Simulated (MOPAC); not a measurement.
## Geometry relaxation of C$_{6}$H$_{18}$OSi$_{2}$ (charge +1) (part 1 of 3)

The run: geometry relaxation of C$_{6}$H$_{18}$OSi$_{2}$ (hexamethyldisiloxane), charge +1, multiplicity 2. Method and program: PM6-D3, unrestricted, dispersion D3 (MOPAC 23.2.5).

The geometry was optimised with PM6-D3.

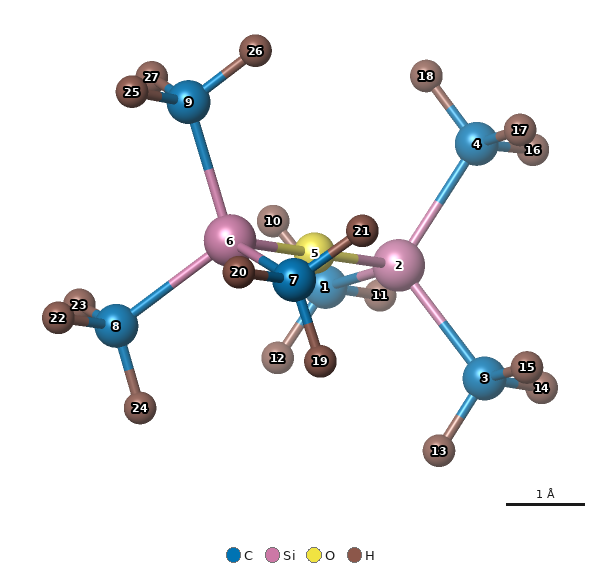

*The starting structure (ball-and-stick view, seen at a tilt; atoms are numbered from 1 in the order of the input).*

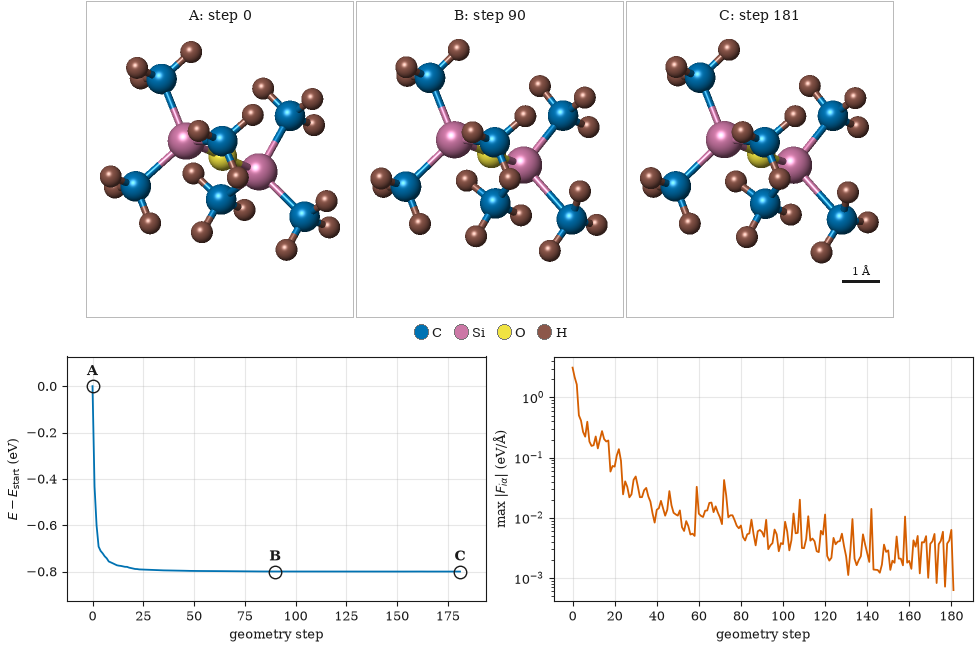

*Frames of the relaxation (ball-and-stick view, seen at a tilt) above the curves, on which the letters mark them (steps are counted from 0).*

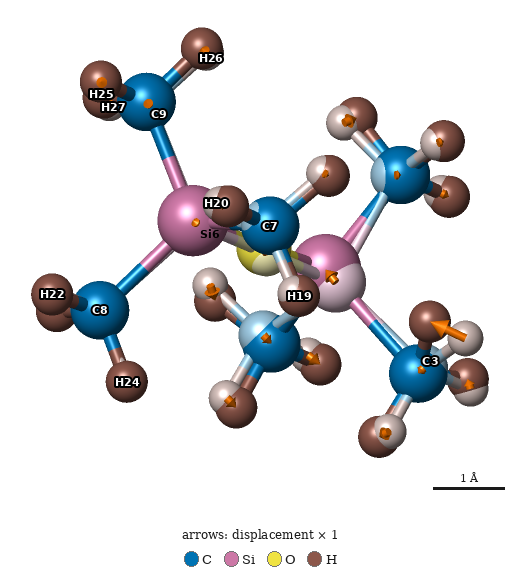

*Start (faint) and end (solid) with the displacements as orange arrows, at true length (ball-and-stick view, seen at a tilt). The two geometries are laid on each other by the best rigid fit.*

The atom that moves furthest after the best rigid fit is H15 (0.56 Å). Largest moves by element: H 0.56 Å, Si 0.25 Å, C 0.16 Å, O 0.10 Å. Distances before and after: Si2–C3 1.858 → 2.113 Å, O5–Si6 1.648 → 1.738 Å, Si2–O5 1.648 → 1.578 Å, C1–Si2 1.858 → 1.824 Å. Among the angles that change: Si2–C3–H15 111.0° → 82.7°, C1–Si2–C3 110.3° → 95.5°, H14–C3–H15 108.5° → 120.5°. The energy falls by 0.800 eV in 181 geometry steps. Largest force component: 3.1 eV/Å at the start, 0.00063 eV/Å at the end. (Atoms are counted from 1 in the order of the input.)

The input and output of the run follow.

### Input file (mol.mop)
```
PM6-D3 UHF DOUBLET CHARGE=1 CYCLES=300 DISP GNORM=0.05 AUX(PRECISION=9) THREADS=1
C6H18OSi2 optimise

C     -1.212317 +1    -2.137098 +1     1.418209 +1
Si     0.084871 +1    -0.806922 +1     1.429698 +1
C     -0.250020 +1     0.409742 +1     2.793310 +1
C      1.774251 +1    -1.553980 +1     1.629567 +1
O      0.030941 +1    -0.009946 +1    -0.011608 +1
Si    -0.023584 +1     0.779816 +1    -1.456859 +1
C      0.625795 +1     2.503685 +1    -1.214784 +1
C     -1.787520 +1     0.829879 +1    -2.038355 +1
C      1.032548 +1    -0.143704 +1    -2.674945 +1
H     -1.035511 +1    -2.852892 +1     0.602060 +1
H     -1.195156 +1    -2.685021 +1     2.372685 +1
H     -2.215608 +1    -1.707870 +1     1.280445 +1
H     -1.242640 +1     0.868902 +1     2.676752 +1
H     -0.214429 +1    -0.102031 +1     3.767226 +1
H      0.497966 +1     1.216149 +1     2.795460 +1
H      1.829794 +1    -2.104847 +1     2.580841 +1
H      2.551971 +1    -0.776246 +1     1.631044 +1
H      1.995514 +1    -2.252222 +1     0.809002 +1
H      0.019766 +1     3.053350 +1    -0.479592 +1
H      0.597476 +1     3.050976 +1    -2.169408 +1
H      1.664298 +1     2.487198 +1    -0.852919 +1
H     -1.845983 +1     1.341534 +1    -3.011135 +1
H     -2.193386 +1    -0.185842 +1    -2.153888 +1
H     -2.424261 +1     1.369160 +1    -1.321914 +1
H      1.012693 +1     0.366228 +1    -3.650170 +1
H      2.075785 +1    -0.196723 +1    -2.330361 +1
H      0.668874 +1    -1.172594 +1    -2.812049 +1
```

Launched with:
```bash
mopac mol.mop
```

### Output
```
MOPAC v23.2.5
PM6-D3 CALCULATION RESULTS

 *  PM6-D3     - CORRECT DISPERSION USING D3 METHOD
 *  DOUBLET    - SPIN STATE DEFINED AS A DOUBLET
 *  UHF        - UNRESTRICTED HARTREE-FOCK CALCULATION
 *
 *
 *
 *                 CHARGE ON SYSTEM = +1
 *
 *
 *
 *  THREADS=1  - MULTI-THREADING NOT USED
 *  CYCLES=    - DO A MAXIMUM OF 300 STEPS
 *  GNORM      - EXIT WHEN GRADIENT NORM DROPS BELOW 0.050
 *  AUX        - OUTPUT AUXILIARY INFORMATION
 *  DISP       - PRINT DISPERSION AND HYDROGEN BOND ENERGIES
PM6-D3 UHF DOUBLET CHARGE=1 CYCLES=300 DISP GNORM=0.05 AUX(PRECISION=9) THREADS=1
 C6H18OSi2 optimise

   ATOM   CHEMICAL          X               Y               Z
  NUMBER   SYMBOL      (ANGSTROMS)     (ANGSTROMS)     (ANGSTROMS)

     1       C         -1.21231700  *  -2.13709800  *   1.41820900  *
     2      Si          0.08487100  *  -0.80692200  *   1.42969800  *
     3       C         -0.25002000  *   0.40974200  *   2.79331000  *
     4       C          1.77425100  *  -1.55398000  *   1.62956700  *
     5       O          0.03094100  *  -0.00994600  *  -0.01160800  *
     6      Si         -0.02358400  *   0.77981600  *  -1.45685900  *
     7       C          0.62579500  *   2.50368500  *  -1.21478400  *
     8       C         -1.78752000  *   0.82987900  *  -2.03835500  *
     9       C          1.03254800  *  -0.14370400  *  -2.67494500  *
    10       H         -1.03551100  *  -2.85289200  *   0.60206000  *
    11       H         -1.19515600  *  -2.68502100  *   2.37268500  *
    12       H         -2.21560800  *  -1.70787000  *   1.28044500  *
    13       H         -1.24264000  *   0.86890200  *   2.67675200  *
    14       H         -0.21442900  *  -0.10203100  *   3.76722600  *
    15       H          0.49796600  *   1.21614900  *   2.79546000  *
    16       H          1.82979400  *  -2.10484700  *   2.58084100  *
    17       H          2.55197100  *  -0.77624600  *   1.63104400  *
    18       H          1.99551400  *  -2.25222200  *   0.80900200  *
    19       H          0.01976600  *   3.05335000  *  -0.47959200  *
    20       H          0.59747600  *   3.05097600  *  -2.16940800  *
    21       H          1.66429800  *   2.48719800  *  -0.85291900  *
    22       H         -1.84598300  *   1.34153400  *  -3.01113500  *
    23       H         -2.19338600  *  -0.18584200  *  -2.15388800  *
    24       H         -2.42426100  *   1.36916000  *  -1.32191400  *
    25       H          1.01269300  *   0.36622800  *  -3.65017000  *
    26       H          2.07578500  *  -0.19672300  *  -2.33036100  *
    27       H          0.66887400  *  -1.17259400  *  -2.81204900  *

          CARTESIAN COORDINATES

    NO.       ATOM           X           Y           Z

     1         C         -1.2123     -2.1371      1.4182
     2        Si          0.0849     -0.8069      1.4297
     3         C         -0.2500      0.4097      2.7933
     4         C          1.7743     -1.5540      1.6296
     5         O          0.0309     -0.0099     -0.0116
     6        Si         -0.0236      0.7798     -1.4569
     7         C          0.6258      2.5037     -1.2148
     8         C         -1.7875      0.8299     -2.0384
     9         C          1.0325     -0.1437     -2.6749
    10         H         -1.0355     -2.8529      0.6021
    11         H         -1.1952     -2.6850      2.3727
    12         H         -2.2156     -1.7079      1.2804
    13         H         -1.2426      0.8689      2.6768
    14         H         -0.2144     -0.1020      3.7672
    15         H          0.4980      1.2161      2.7955
    16         H          1.8298     -2.1048      2.5808
    17         H          2.5520     -0.7762      1.6310
    18         H          1.9955     -2.2522      0.8090
    19         H          0.0198      3.0534     -0.4796
    20         H          0.5975      3.0510     -2.1694
    21         H          1.6643      2.4872     -0.8529
    22         H         -1.8460      1.3415     -3.0111
    23         H         -2.1934     -0.1858     -2.1539
    24         H         -2.4243      1.3692     -1.3219
    25         H          1.0127      0.3662     -3.6502
    26         H          2.0758     -0.1967     -2.3304
    27         H          0.6689     -1.1726     -2.8120

           Empirical Formula: C6 H18 O Si2  =    27 atoms

      MOLECULAR POINT GROUP   :   D3

 DOUBLET STATE CALCULATION

          UHF CALCULATION, NO. OF ALPHA ELECTRONS =   28
                           NO. OF BETA  ELECTRONS =   27

          Geometry optimization using EF

          DIAGONAL MATRIX USED AS START HESSIAN

 CYCLE:     1 TIME:   0.500 TIME LEFT:  2.00D  GRAD.:   144.072 HEAT:  32.48957
 CYCLE:     2 TIME:   0.012 TIME LEFT:  2.00D  GRAD.:   103.920 HEAT:  22.50118
 CYCLE:     3 TIME:   0.016 TIME LEFT:  2.00D  GRAD.:    80.048 HEAT:  18.63786
 CYCLE:     4 TIME:   0.020 TIME LEFT:  2.00D  GRAD.:    27.210 HEAT:  16.52331
 CYCLE:     5 TIME:   0.020 TIME LEFT:  2.00D  GRAD.:    20.872 HEAT:  16.09183
 CYCLE:     6 TIME:   0.020 TIME LEFT:  2.00D  GRAD.:    17.806 HEAT:  15.85391
 CYCLE:     7 TIME:   0.012 TIME LEFT:  2.00D  GRAD.:    15.923 HEAT:  15.55790
 CYCLE:     8 TIME:   0.012 TIME LEFT:  2.00D  GRAD.:    21.411 HEAT:  15.35660
 CYCLE:     9 TIME:   0.012 TIME LEFT:  2.00D  GRAD.:    13.363 HEAT:  15.04489
 CYCLE:    10 TIME:   0.027 TIME LEFT:  2.00D  GRAD.:    10.067 HEAT:  14.95736
[... 162 lines of further cycles ...]
 CYCLE:   173 TIME:   0.012 TIME LEFT:  2.00D  GRAD.:     0.267 HEAT:  14.03971
 CYCLE:   174 TIME:   0.012 TIME LEFT:  2.00D  GRAD.:     0.060 HEAT:  14.03933
 CYCLE:   175 TIME:   0.016 TIME LEFT:  2.00D  GRAD.:     0.261 HEAT:  14.04215
 CYCLE:   176 TIME:   0.012 TIME LEFT:  2.00D  GRAD.:     0.215 HEAT:  14.03946
 CYCLE:   177 TIME:   0.012 TIME LEFT:  2.00D  GRAD.:     0.295 HEAT:  14.03976
 CYCLE:   178 TIME:   0.012 TIME LEFT:  2.00D  GRAD.:     0.053 HEAT:  14.03932
 CYCLE:   179 TIME:   0.012 TIME LEFT:  2.00D  GRAD.:     0.255 HEAT:  14.04205
 CYCLE:   180 TIME:   0.012 TIME LEFT:  2.00D  GRAD.:     0.217 HEAT:  14.03946
 CYCLE:   181 TIME:   0.016 TIME LEFT:  2.00D  GRAD.:     0.322 HEAT:  14.03980
 CYCLE:   182 TIME:   0.012 TIME LEFT:  2.00D  GRAD.:     0.048 HEAT:  14.03931

     GRADIENT =  0.04790 IS LESS THAN CUTOFF =  0.05000

 -------------------------------------------------------------------------------
 PM6-D3 UHF DOUBLET CHARGE=1 CYCLES=300 DISP GNORM=0.05 AUX(PRECISION=9) THREADS=1
 C6H18OSi2 optimise

     GEOMETRY OPTIMISED USING EIGENVECTOR FOLLOWING (EF).
     SCF FIELD WAS ACHIEVED

                              PM6-D3 CALCULATION

          FINAL HEAT OF FORMATION =         14.03931 KCAL/MOL =      58.74047 KJ/MOL

          TOTAL ENERGY            =     -32605.18443 KCAL/MOL = ELECTRONIC ENERGY + CORE-CORE REPULSION
          ENERGY OF ATOMS         =      32624.98012 KCAL/MOL
                              SUM =         19.79569 KCAL/MOL
          DISPERSION ENERGY       =         -5.75638 KCAL/MOL
                              SUM =         14.03931 KCAL/MOL = FINAL HEAT OF FORMATION

          TOTAL ENERGY            =      -1413.89462 EV
          ELECTRONIC ENERGY       =      -7499.27868 EV
          CORE-CORE REPULSION     =       6085.38406 EV
          COSMO AREA              =        218.65 SQUARE ANGSTROMS
          COSMO VOLUME            =        244.94 CUBIC ANGSTROMS

          GRADIENT NORM           =          0.04790          =       0.00922 PER ATOM
          IONIZATION POTENTIAL    =         13.182661 EV
          ALPHA SOMO LUMO (EV)    =        -13.183 -3.675
          BETA  SOMO LUMO (EV)    =        -13.183 -6.708
          NO. OF ALPHA ELECTRONS  =         28
          NO. OF BETA  ELECTRONS  =         27
          MOLECULAR WEIGHT        =        162.3786         POINT GROUP:  C1

          MOLECULAR DIMENSIONS (Angstroms)

            Atom       Atom       Distance
            H    22    H    16     7.62352
            H    13    H    26     5.99487
            H    10    H    21     5.67487

          SCF CALCULATIONS        =        195

          WALL-CLOCK TIME         =      2.805 SECONDS
          COMPUTATION TIME        =      2.596 SECONDS

   ATOM   CHEMICAL          X               Y               Z
  NUMBER   SYMBOL      (ANGSTROMS)     (ANGSTROMS)     (ANGSTROMS)

     1       C         -1.25850019  *  -2.06533835  *   1.58788394  *
     2      Si          0.15175360  *  -0.95290203  *   1.27309770  *
     3       C         -0.35175841  *   0.44379449  *   2.77680534  *
     4       C          1.81030777  *  -1.54759559  *   1.72232802  *
     5       O          0.06207617  *  -0.08228903  *  -0.03941487  *
     6      Si         -0.01755355  *   0.81478486  *  -1.52637967  *
     7       C          0.62600668  *   2.50222137  *  -1.13215944  *
     8       C         -1.79358292  *   0.84270655  *  -2.02849464  *
     9       C          1.04506449  *  -0.07857183  *  -2.74148931  *
    10       H         -1.20203435  *  -2.87958990  *   0.82605801  *
    11       H         -1.21573840  *  -2.55103503  *   2.58092206  *
    12       H         -2.26289158  *  -1.62058431  *   1.47393476  *
    13       H         -1.38810907  *   0.75865154  *   2.65518473  *
    14       H         -0.12190155  *  -0.12212332  *   3.68325666  *
    15       H          0.43331126  *   1.05215954  *   2.27623843  *
    16       H          1.83434501  *  -2.04278567  *   2.71245294  *
    17       H          2.60776653  *  -0.78216460  *   1.71385977  *
    18       H          2.13369382  *  -2.31402288  *   0.98074902  *
    19       H          0.00912956  *   3.04917228  *  -0.40441141  *
    20       H          0.62268532  *   3.10008532  *  -2.06676326  *
    21       H          1.66402497  *   2.49358750  *  -0.76583448  *
    22       H         -1.88555426  *   1.38979620  *  -2.98822559  *
    23       H         -2.20431994  *  -0.16611842  *  -2.19521657  *
    24       H         -2.44428834  *   1.35511233  *  -1.30367357  *
    25       H          1.02407562  *   0.46163378  *  -3.70887172  *
    26       H          2.09993193  *  -0.13675626  *  -2.42900269  *
    27       H          0.69725370  *  -1.10495888  *  -2.94067354  *

                             CARTESIAN COORDINATES

   1    C       -1.258500190    -2.065338349     1.587883937
   2   Si        0.151753599    -0.952902026     1.273097702
   3    C       -0.351758408     0.443794488     2.776805336
   4    C        1.810307766    -1.547595587     1.722328022
   5    O        0.062076167    -0.082289032    -0.039414866
   6   Si       -0.017553553     0.814784860    -1.526379669
   7    C        0.626006678     2.502221369    -1.132159437
   8    C       -1.793582919     0.842706552    -2.028494640
   9    C        1.045064495    -0.078571828    -2.741489312
  10    H       -1.202034353    -2.879589904     0.826058013
  11    H       -1.215738400    -2.551035035     2.580922065
  12    H       -2.262891581    -1.620584306     1.473934760
  13    H       -1.388109067     0.758651538     2.655184726
  14    H       -0.121901546    -0.122123317     3.683256660
  15    H        0.433311257     1.052159545     2.276238425
  16    H        1.834345008    -2.042785667     2.712452938
  17    H        2.607766525    -0.782164596     1.713859771
  18    H        2.133693824    -2.314022882     0.980749015
  19    H        0.009129561     3.049172279    -0.404411406
  20    H        0.622685320     3.100085321    -2.066763263
  21    H        1.664024972     2.493587499    -0.765834483
  22    H       -1.885554261     1.389796197    -2.988225595
  23    H       -2.204319938    -0.166118424    -2.195216573
  24    H       -2.444288335     1.355112334    -1.303673565
  25    H        1.024075619     0.461633780    -3.708871717
  26    H        2.099931932    -0.136756263    -2.429002685
  27    H        0.697253696    -1.104958876    -2.940673543

           Empirical Formula: C6 H18 O Si2  =    27 atoms

      MOLECULAR POINT GROUP   :   C1

          ALPHA EIGENVALUES
 -32.84341 -30.13155 -28.54850 -28.38177 -28.12528 -27.08252 -27.02844 -21.77767
 -19.58199 -19.29853 -18.15728 -18.06661 -17.83565 -17.63487 -17.27404 -17.11066
 -16.92513 -16.87716 -16.55923 -16.50053 -15.93817 -15.79482 -15.75396 -15.70806
 -15.17617 -14.69863 -13.22012 -13.18335  -3.67487  -2.91455  -2.74858  -2.62259
  -2.15516  -1.93465  -1.70220  -1.15398  -1.08527  -1.06188  -0.47281  -0.39769
  -0.28108   0.38495   0.70573   1.01143   1.26267   1.47317   1.61565   1.65788
   1.83611   1.92708   2.02316   2.06988   2.15382   3.09182   3.18780   3.22223
   3.24304   3.27761   3.30167   3.36297   3.37222   4.25974   4.40964   4.46098

           BETA EIGENVALUES
 -32.81777 -29.87772 -28.41223 -28.31460 -28.11804 -27.08027 -27.02748 -21.71600
 -19.30361 -19.02693 -18.06259 -18.02253 -17.77693 -17.23585 -17.21227 -17.06531
 -16.86733 -16.84695 -16.55565 -16.49850 -15.82119 -15.78466 -15.74874 -15.70781
 -14.52993 -13.22079 -13.18266  -6.70838  -3.38045  -2.83997  -2.67772  -2.30523
  -2.14017  -1.92520  -1.69439  -1.10753  -1.07121  -1.02693  -0.47040  -0.39230
  -0.20712   0.42915   0.90371   1.20138   1.42142   1.50131   1.61604   1.65812
   1.84691   1.95664   2.03196   2.07960   2.15985   3.10348   3.18792   3.22512
   3.24321   3.27764   3.30170   3.36304   3.37226   4.25972   4.40962   4.46102

              NET ATOMIC CHARGES AND DIPOLE CONTRIBUTIONS
```
